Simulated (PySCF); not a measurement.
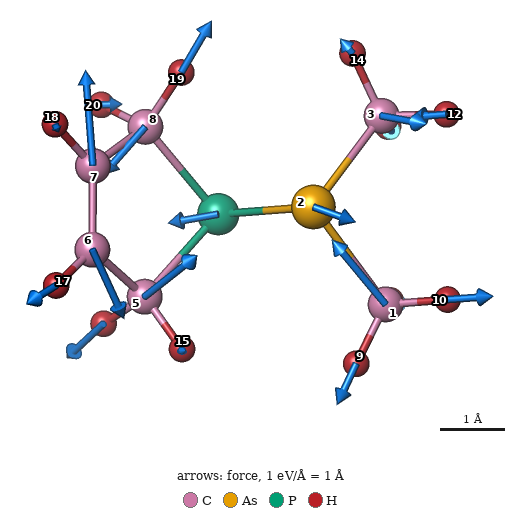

Starting geometry of C$_{6}$H$_{12}$AsP with the computed forces as blue arrows. A ball-and-stick model, seen face on.

The start comes from GFN2-xTB. Its atoms were then displaced at random by about 0.01 Å.

All numbers below come from PBE0-D3(BJ)/def2-SVP geometry optimisation, gas phase in PySCF. 

**What follows when this structure is relaxed?**

It isn't relaxed: the largest force vector, on a C atom, is 1.52 eV/Å. The final displacements have little in common with the starting forces (cosine between the two patterns 0.14). The energy falls by 0.165 eV in 6 geometry steps. The largest move after the best rigid fit is that of an H atom, 0.18 Å. Largest moves by element: H 0.18 Å, C 0.11 Å, As 0.08 Å, P 0.07 Å. Some distances before and after: As–P 2.302 → 2.342 Å, As–C 2.011 → 1.972 Å, C–H 1.072 → 1.106 Å, C–C 1.313 → 1.336 Å. Among the angles between lasting bonds that change: C–C–H 108.3° → 111.2°, As–C–H 108.8° → 111.6°, H–C–H 108.1° → 105.9°.

Time and hardware: the PBE0-D3(BJ)/def2-SVP geometry optimisation behind this (20 atoms in its input) took 2.4 min (wall time) on one thread of Intel Xeon Platinum 8488C, with a peak memory of 0.88 GiB. The host was shared, so the time is rough.
